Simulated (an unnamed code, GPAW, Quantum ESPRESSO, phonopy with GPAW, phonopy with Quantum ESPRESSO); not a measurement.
# KMgI3 (Pm-3m): frozen phonons in the unit cell

Aim: the zone-centre modes of KMgI3 (Pm-3m) from the forces on displaced atoms, in more than one program.

Main program and level: unnamed code; DFT PBE, scalar-relativistic, plane waves, PAW (first level).

The structure was built from a prototype and need not be the compound's stable phase.

## Step 1: The structure

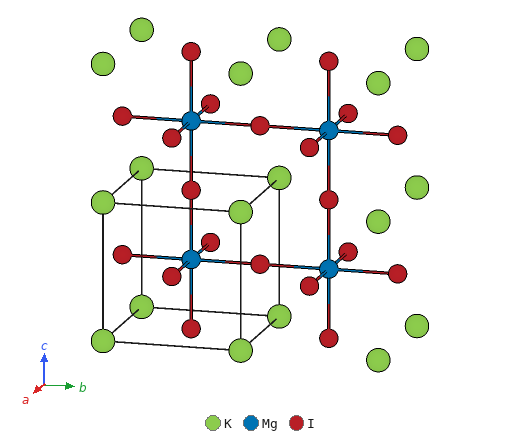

The cell as given, slightly off an axis (potassium green, magnesium blue, iodine red). 1×2×2 cells are drawn. Some periodic images of atoms are drawn too.

## Step 2: A first look

A cheap run with smearing and empty bands tells whether the crystal has a gap, which sets the smearing width and the k meshes later on.

Contents of input.yaml:

```yaml
crystal:
  lattice:
    - [5.6648, 0.0, 0.0]
    - [0.0, 5.6648, 0.0]
    - [0.0, 0.0, 5.6648]
  atoms:
    - { symbol: K, position: [0.0, 0.0, 0.0] }
    - { symbol: Mg, position: [0.5, 0.5, 0.5] }
    - { symbol: I, position: [0.5, 0.5, 0.0] }
    - { symbol: I, position: [0.5, 0.0, 0.5] }
    - { symbol: I, position: [0.0, 0.5, 0.5] }
kpoints:
  mp_grid: { grid: [4, 4, 4] }
hamiltonian:
  xc: pbe
scf:
  occupations: { method: gaussian, width: 0.1 }
output:
  forces: true
  stress: true
  eigenvalues: true
```

On the command line:

```sh
dft run input.yaml --threads 2 --pin off --max-ram 5120MiB --backend cpu --events-out ev --progress --plain --runs-dir out
```

Numbers of over 12 decimals in the logs are rounded to 6 here.

What it wrote:

```text
Engine: dft, aarch64-unknown-linux-gnu
Pseudopotentials: kind: paw
Pseudopotential: K, paw, valence charge 9, recommended cutoff 420 eV (normal), K.paw
Pseudopotential: Mg, paw, valence charge 10, recommended cutoff 420 eV (normal), Mg.paw
Pseudopotential: I, paw, valence charge 17, recommended cutoff 420 eV (normal), I.paw
Functional definition: PBE
  parameter kappa = 0.804
  parameter beta = 0.066725
  exchange = pbe_x(kappa = kappa, mu = beta*pi^2/3)
  correlation = pbe_c(beta = beta)
Crystal: 5 atoms, lattice volume = 181.783 Å³
Basis set: ecut = 420 eV, 3575 PW (Γ), exchange–correlation on 80×80×80 points (8 copies of the dense FFT grid, shifted against one another)
Bands: 42, of which v1, the nominal top of the filled ones, is band 35 counted from 1 (34 counted from 0)
Symmetry: 48 space group operations
Space group: Pm-3m (ITA 221), of the structure as read, at distance tolerance 5.7e-5 Å
k-points: 10 of 64
[...]
--- Forces (eV/Å), atoms counted from 1 ---
  atom   1  K     -0.00000000     0.00000000    -0.00000000
  atom   2  Mg     0.00000000    -0.00000000    -0.00000000
  atom   3  I      0.00000000    -0.00000000     0.00000000
  atom   4  I      0.00000000    -0.00000000     0.00000000
  atom   5  I      0.00000000     0.00000000     0.00000000
  max |Σ_I F_I| component: 1.92e-28 eV/Å
--- Stress (GPa, compression-positive) ---
        2.337833       0.000000       0.000000
        0.000000       2.337833       0.000000
        0.000000       0.000000       2.337833
  P = ⅓ Tr σ = 2.3378 GPa (23.378 kbar)
--- Band table (eV; the first three rows and the last of 10) ---
  k-point 0: bands = [... 31 lower, 3.8808, 4.3012, 4.3012, 4.3012, 6.1881, 8.2862, 9.7243, 9.7243, ... 2 higher]
  k-point 1: bands = [... 31 lower, 3.6569, 3.7239, 4.1692, 4.1692, 7.1048, 9.0697, 9.9993, 10.0424, ... 2 higher]
  k-point 2: bands = [... 31 lower, 3.3516, 3.5819, 4.1142, 4.1142, 8.4941, 9.6947, 9.9865, 10.4531, ... 2 higher]
  k-point 9: bands = [... 31 lower, 3.7720, 4.8542, 4.8542, 4.8542, 8.5026, 9.3024, 9.3024, 9.3024, ... 2 higher]
[key lines of the parts left out:]
SCF converged after 6 iterations
Free energy (F): -26005.884426 eV
Fermi energy:    5.526332 eV
```

It took 2 s on 2 threads of Arm Neoverse V2, shared host; peak memory 0.43 GiB.

Worked out from the results:

- pressure: 2.338 GPa
- gap on the k-mesh: 1.334 eV
- volume per atom: 36.36 Å³

A gap of 1.3 eV opens on this mesh, so the crystal is taken as an insulator; the start stands at 2.3 GPa.

## Step 3: Relaxing the cell and atoms

Harmonic phonons need atoms free of forces, and the cell at zero pressure is wanted, so the reference level first brings cell and atoms to rest.

input.yaml, the sections that differ from step 2:

```yaml
scf:
  occupations: { method: gaussian, width: 0.02 }
output:
  forces: true
  stress: true
  eigenvalues: true
  write_density: true
  write_potential: true
  elf: true
  volumetric_format: npy
relax:
  adjacent_minimum: "off"
  f_tol: 0.005
  max_steps: 80
  cell: { stress_tol: 0.05 }
# crystal, kpoints, hamiltonian: as in step 2
```

What it wrote:

```text
[...]
Crystal: 5 atoms, lattice volume = 181.783 Å³
Basis set: ecut = 420 eV, 3575 PW (Γ), exchange–correlation on 80×80×80 points (8 copies of the dense FFT grid, shifted against one another)
Bands: 42, of which v1, the nominal top of the filled ones, is band 35 counted from 1 (34 counted from 0)
Symmetry: 48 space group operations
[...]
k-points: 10 of 64
[...]
SCF iter   1: F=—  HF=-26005.885215 eV  |F-HF|=—  |Δ(HF+E_count)|=         —  Δρ=8.05e-4  dr2=1.86e-3  ethr=1.77e-3  ⟨swp⟩=12.4  Hψ=2167  notcnv=0
[...]
SCF iter   6: F=-26005.884426 eV  HF=-26005.884426 eV  |F-HF|=1.40e-8  |Δ(HF+E_count)|=   5.54e-8  Δρ=3.92e-6  dr2=2.62e-8  ethr=1.43e-10  ⟨swp⟩=15.6  Hψ=3468  notcnv=0
SCF 1 converged in 6 iterations: F = -26005.884426 eV  dr2 = 2.62e-8
[...]
relax step   1: F+E_penalty+E_count = -26005.88442605 eV  Δ(F+E_penalty+E_count) = +0.000e0 eV  max|allowed force component| = 1.668e-28 eV/Å  Δτ_max = 0.0000 Å  P = +2.338 GPa  Ω = 181.783 Å³  (6 SCF iters, dr2 threshold 1.00e-7 eV, accepted)
[...]
relax step   2: F+E_penalty+E_count = -26005.99069158 eV  Δ(F+E_penalty+E_count) = -1.063e-1 eV  max|allowed force component| = 1.225e-29 eV/Å  Δτ_max = 0.0000 Å  P = +0.812 GPa  Ω = 192.953 Å³  energy of the carried Pulay correction = -7.493e-4 eV  (6 SCF iters, dr2 threshold 5.00e-7 eV, accepted)
[...]
relax step   4: F+E_penalty+E_count = -26006.00911024 eV  Δ(F+E_penalty+E_count) = -3.709e-4 eV  max|allowed force component| = 1.552e-29 eV/Å  Δτ_max = 0.0000 Å  P = +0.008 GPa  Ω = 200.610 Å³  energy of the carried Pulay correction = -1.238e-3 eV  (5 SCF iters, dr2 threshold 3.43e-8 eV, accepted)
[...]
relax step   5: F+E_penalty+E_count = -26006.01012863 eV  Δ(F+E_penalty+E_count) = -1.018e-3 eV  max|allowed force component| = 1.078e-29 eV/Å  Δτ_max = 0.0000 Å  P = +0.004 GPa  Ω = 200.610 Å³  stress off target by 3.83e-3 GPa  SCF on the basis re-selected at this cell (its energy is not comparable with the rows above)  (8 SCF iters)
basis re-selected at this cell: Δ(F+E_penalty+E_count) = -1.018e-3 eV, ΔP = -0.004 GPa vs the last step (what re-selecting the basis moved, of the pressure what is left beyond the Pulay correction that the steps carried, after the strain that the cell walked since its last selection, with what the two solves' SCF thresholds leave and, on support functions, any second-order correction that the steps lacked; it is no m [...]
SCF converged after 8 iterations
Free energy (F): -26006.010129 eV
[...]
Internal energy: -26006.010129 eV  (E = F + TS)
E sigma→0 (E₀):  -26006.010129 eV
Fermi energy:    4.400064 eV
[...]
--- Stress (GPa, compression-positive) ---
        0.003833      -0.000000      -0.000000
       -0.000000       0.003833       0.000000
       -0.000000       0.000000       0.003833
  P = ⅓ Tr σ = 0.0038 GPa (0.038 kbar)
--- Band table (eV; the first three rows and the last of 10) ---
  k-point 0: bands = [... 31 lower, 2.9919, 3.3139, 3.3139, 3.3139, 4.9959, 7.1590, 8.8745, 8.8745, ... 3 higher]
  k-point 1: bands = [... 31 lower, 2.8095, 2.8721, 3.2118, 3.2118, 5.9185, 7.8345, 9.1181, 9.1738, ... 3 higher]
  k-point 2: bands = [... 31 lower, 2.5559, 2.7617, 3.1718, 3.1718, 7.1614, 8.6279, 8.8838, 9.6025, ... 3 higher]
  k-point 9: bands = [... 31 lower, 2.8197, 3.8038, 3.8038, 3.8038, 7.5987, 8.1755, 8.1755, 8.1755, ... 3 higher]
--- Relaxed structure (4 steps of the walk, 4 accepted, 1 SCFs on fresh bases) ---
  F+E_penalty+E_count = -26006.01012863 eV   max|allowed force component| = 1.078e-29 eV/Å   (the final SCF, on the basis selected at the relaxed cell)
  cell:  # Å, volume = 200.6097 Å³
    - [5.853972, 0, 0]
    - [0, 5.853972, 0]
    - [0, 0, 5.853972]
  atoms:
    - { symbol: K, position: [0, 0, 0] }
    - { symbol: Mg, position: [0.5, 0.5, 0.5] }
    - { symbol: I, position: [0.5, 0.5, 0] }
    - { symbol: I, position: [0.5, 0, 0.5] }
    - { symbol: I, position: [0, 0.5, 0.5] }
```

The job ended after 13 s (2 threads; peak memory 0.47 GiB; 24 s of CPU time).

The steps of the relaxation:

```
step  energy less that of the first step (eV)  largest force component (eV/Å)  pressure (GPa)  volume (Å³)
   1                                   0.0000                          0.0000            2.34       181.78
   2                                  -0.1063                          0.0000            0.81       192.95
   3                                  -0.1243                          0.0000            0.12       199.47
   4                                  -0.1247                          0.0000            0.01       200.61
  5*                                  -0.1257                          0.0000            0.00       200.61
```

Relaxation steps marked * repeat the geometry before them on a plane-wave basis chosen anew for their cell, so energy and pressure can jump there.

The run keeps the 48 symmetry operations that it works with, so distortions that break them were not tested.

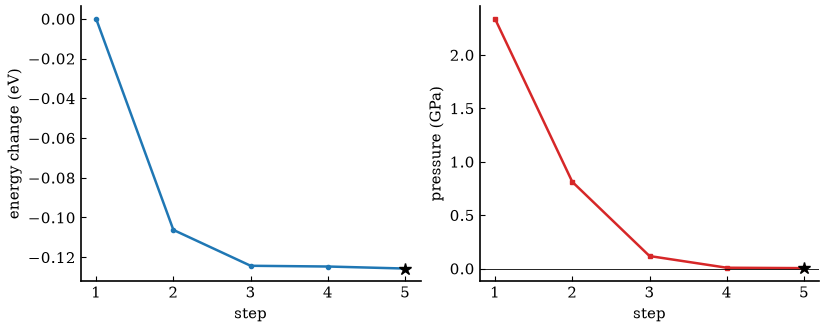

Energy and pressure along the relaxation. Stars mark steps on a basis chosen anew.

```
conventional cell, symmetrised  before  after   change
                         a (Å)   5.665  5.854   +3.3 %
                         b (Å)   5.665  5.854   +3.3 %
                         c (Å)   5.665  5.854   +3.3 %
              volume (Å³/atom)   36.36  40.12  +10.4 %
```

Final coordinates:

```xyz
5
Lattice="5.8540 0.0000 0.0000 0.0000 5.8540 0.0000 0.0000 0.0000 5.8540" Properties=species:S:1:pos:R:3 pbc="T T T"
K     0.0000    0.0000    0.0000
Mg    2.9270    2.9270    2.9270
I     2.9270    2.9270    0.0000
I     2.9270    0.0000    2.9270
I     0.0000    2.9270    2.9270
```

Numbers from this step:

```
pressure          : 0.003833 GPa
gap on the k-mesh : 1.192 eV
volume per atom   : 40.12 Å³
```

## Step 4: Relaxing the cell and atoms

The search is taken up again from its last cell.

Edit input.yaml of step 3 so:

```diff
@@ -2,5 +2,5 @@
   lattice:
-    - [5.6648, 0.0, 0.0]
-    - [0.0, 5.6648, 0.0]
-    - [0.0, 0.0, 5.6648]
+    - [5.8539717939, 0.0, 0.0]
+    - [0.0, 5.8539717939, 0.0]
+    - [0.0, 0.0, 5.8539717939]
   atoms:
```

What it wrote:

```text
[...]
Crystal: 5 atoms, lattice volume = 200.610 Å³
Basis set: ecut = 420 eV, 3887 PW (Γ), exchange–correlation on 80×80×80 points (8 copies of the dense FFT grid, shifted against one another)
Bands: 42, of which v1, the nominal top of the filled ones, is band 35 counted from 1 (34 counted from 0)
Symmetry: 48 space group operations
[...]
k-points: 10 of 64
[...]
SCF iter   1: F=—  HF=-26006.010444 eV  |F-HF|=—  |Δ(HF+E_count)|=         —  Δρ=8.39e-4  dr2=2.41e-3  ethr=1.77e-3  ⟨swp⟩=12.1  Hψ=2146  notcnv=0
[...]
SCF iter   6: F=-26006.010129 eV  HF=-26006.010129 eV  |F-HF|=4.70e-9  |Δ(HF+E_count)|=   3.99e-7  Δρ=5.20e-6  dr2=5.15e-8  ethr=1.43e-10  ⟨swp⟩=15.2  Hψ=3228  notcnv=0
SCF 1 converged in 6 iterations: F = -26006.010129 eV  dr2 = 5.15e-8
[...]
relax step   1: F+E_penalty+E_count = -26006.01012861 eV  Δ(F+E_penalty+E_count) = +0.000e0 eV  max|allowed force component| = 2.909e-28 eV/Å  Δτ_max = 0.0000 Å  P = +0.004 GPa  Ω = 200.610 Å³  (6 SCF iters, dr2 threshold 1.00e-7 eV, accepted)
[...]
eigensolver tolerance schedule: the retry pair's looser diagonalisation over-reported the residual by 3997.30 of it (diagonalisation noise at 0.73 of the residual, at the tolerance the schedule requests for it); recorded, not acted on — ethr = c·dr2/N_el stays at c = 1.0e-1
[...]
SCF 2 converged in 6 iterations: F = -26006.010129 eV  dr2 = 2.15e-12
relax step   2: F+E_penalty+E_count = -26006.01012863 eV  Δ(F+E_penalty+E_count) = -2.308e-8 eV  max|allowed force component| = 3.289e-28 eV/Å  Δτ_max = 0.0000 Å  P = +0.004 GPa  Ω = 200.610 Å³  stress off target by 3.83e-3 GPa  SCF on the basis re-selected at this cell (its energy is not comparable with the rows above)  (6 SCF iters)
[...]
SCF converged after 6 iterations
Free energy (F): -26006.010129 eV
[...]
Internal energy: -26006.010129 eV  (E = F + TS)
E sigma→0 (E₀):  -26006.010129 eV
Fermi energy:    4.400061 eV
[...]
--- Stress (GPa, compression-positive) ---
        0.003833       0.000000       0.000000
        0.000000       0.003833      -0.000000
        0.000000       0.000000       0.003833
  P = ⅓ Tr σ = 0.0038 GPa (0.038 kbar)
--- Band table (eV; the first three rows and the last of 10) ---
  k-point 0: bands = [... 31 lower, 2.9919, 3.3139, 3.3139, 3.3139, 4.9959, 7.1590, 8.8745, 8.8745, ... 3 higher]
  k-point 1: bands = [... 31 lower, 2.8095, 2.8721, 3.2118, 3.2118, 5.9185, 7.8345, 9.1181, 9.1738, ... 3 higher]
  k-point 2: bands = [... 31 lower, 2.5559, 2.7617, 3.1718, 3.1718, 7.1614, 8.6279, 8.8838, 9.6025, ... 3 higher]
  k-point 9: bands = [... 31 lower, 2.8196, 3.8038, 3.8038, 3.8038, 7.5987, 8.1755, 8.1755, 8.1755, ... 3 higher]
--- Relaxed structure (1 steps of the walk, 1 accepted, 1 SCFs on fresh bases) ---
[...]
cell:  # Å, volume = 200.6097 Å³
    - [5.8539717939, 0.0, 0.0]
    - [0.0, 5.8539717939, 0.0]
    - [0.0, 0.0, 5.8539717939]
  atoms:
    - { symbol: K, position: [0.0, 0.0, 0.0] }
    - { symbol: Mg, position: [0.500000, 0.500000, 0.500000] }
    - { symbol: I, position: [0.500000, 0.500000, 0.0] }
    - { symbol: I, position: [0.500000, 0.0, 0.500000] }
    - { symbol: I, position: [0.0, 0.500000, 0.500000] }
```

Elapsed: 6 s, on 2 threads; peak memory 0.47 GiB; 11 s of CPU time.

Little changed from the start: no atom moved by 0.005 Å and no cell edge by 0.1 %.

## Step 5: Tight relaxation

Linear response wants forces and stress near zero, so the relaxation is tightened. Mesh or smearing change with it, which can move the cell a little.

input.yaml, the sections that differ from step 4:

```yaml
scf:
  occupations: { method: fixed }
output:
  forces: true
  stress: true
  eigenvalues: true
relax:
  adjacent_minimum: "off"
  f_tol: 0.001
  max_steps: 60
  cell: { stress_tol: 0.01 }
# crystal, kpoints, hamiltonian: as in step 4
```

What it wrote:

```text
[...]
Crystal: 5 atoms, lattice volume = 200.610 Å³
Basis set: ecut = 420 eV, 3887 PW (Γ), exchange–correlation on 80×80×80 points (8 copies of the dense FFT grid, shifted against one another)
Bands: 42, of which v1, the nominal top of the filled ones, is band 35 counted from 1 (34 counted from 0)
Symmetry: 48 space group operations
[...]
k-points: 10 of 64
[...]
SCF iter   1: F=—  HF=-26006.010375 eV  |F-HF|=—  |Δ(HF+E_count)|=         —  Δρ=8.37e-4  dr2=2.55e-3  ethr=1.77e-3  ⟨swp⟩=5.6  Hψ=1507  notcnv=0  defer=47
[...]
SCF iter   6: F=-26006.010129 eV  HF=-26006.010129 eV  |F-HF|=2.08e-8  |Δ(HF+E_count)|=   7.67e-8  Δρ=5.85e-6  dr2=6.34e-8  ethr=1.43e-10  ⟨swp⟩=16.0  Hψ=2993  notcnv=0
SCF 1 converged in 6 iterations: F = -26006.010129 eV  dr2 = 6.34e-8
[...]
relax step   1: F+E_penalty+E_count = -26006.01012860 eV  Δ(F+E_penalty+E_count) = +0.000e0 eV  max|allowed force component| = 1.727e-28 eV/Å  Δτ_max = 0.0000 Å  P = +0.004 GPa  Ω = 200.610 Å³  (6 SCF iters, dr2 threshold 1.00e-7 eV, accepted)
[...]
SCF 2 converged in 6 iterations: F = -26006.010129 eV  dr2 = 1.20e-12
relax step   2: F+E_penalty+E_count = -26006.01012863 eV  Δ(F+E_penalty+E_count) = -2.895e-8 eV  max|allowed force component| = 3.869e-28 eV/Å  Δτ_max = 0.0000 Å  P = +0.004 GPa  Ω = 200.610 Å³  stress off target by 3.83e-3 GPa  SCF on the basis re-selected at this cell (its energy is not comparable with the rows above)  (6 SCF iters)
[...]
SCF converged after 6 iterations
Free energy (F): -26006.010129 eV
[...]
Internal energy: -26006.010129 eV  (E = F + TS)
E sigma→0 (E₀):  -26006.010129 eV
Fermi energy:    3.803820 eV
[...]
--- Stress (GPa, compression-positive) ---
        0.003833      -0.000000      -0.000000
       -0.000000       0.003833       0.000000
        0.000000      -0.000000       0.003833
  P = ⅓ Tr σ = 0.0038 GPa (0.038 kbar)
--- Band table (eV; the first three rows and the last of 10) ---
  k-point 0: bands = [... 31 lower, 2.9919, 3.3139, 3.3139, 3.3139, 4.9959, 7.1590, 8.8745, 8.8745, ... 3 higher]
  k-point 1: bands = [... 31 lower, 2.8095, 2.8721, 3.2118, 3.2118, 5.9185, 7.8345, 9.1181, 9.1738, ... 3 higher]
  k-point 2: bands = [... 31 lower, 2.5559, 2.7617, 3.1718, 3.1718, 7.1614, 8.6279, 8.8838, 9.6025, ... 3 higher]
  k-point 9: bands = [... 31 lower, 2.8196, 3.8038, 3.8038, 3.8038, 7.5987, 8.1755, 8.1755, 8.1755, ... 3 higher]
--- Relaxed structure (1 steps of the walk, 1 accepted, 1 SCFs on fresh bases) ---
[...]
cell:  # Å, volume = 200.6097 Å³
    - [5.8539717939, 0.0, 0.0]
    - [0.0, 5.8539717939, 0.0]
    - [0.0, 0.0, 5.8539717939]
  atoms:
    - { symbol: K, position: [0.0, 0.0, 0.0] }
    - { symbol: Mg, position: [0.500000, 0.500000, 0.500000] }
    - { symbol: I, position: [0.500000, 0.500000, 0.0] }
    - { symbol: I, position: [0.500000, 0.0, 0.500000] }
    - { symbol: I, position: [0.0, 0.500000, 0.500000] }
```

Run time: 5.2 s. Hardware: 2 threads; peak memory 0.46 GiB; 10 s of CPU time.

Little changed from the start: no atom moved by 0.005 Å and no cell edge by 0.1 %.

The pressure is down to 0.004 GPa, small enough for phonons.

(Part 1 of 3 ends here.)

[Host names and launcher messages were left out of these logs when they were recorded.]

[Logs are printed without paths, hosts, clocks, repeated set-up lines and the standing remarks that a program may print on its own settings, such as how far it seeks lower states.]

[Hosts, paths, dates, database ids (printed as entryN), source tags and the programs' standing remarks are cut or masked in the printed files.]

[This study's Quantum ESPRESSO runs used version 7.5.]
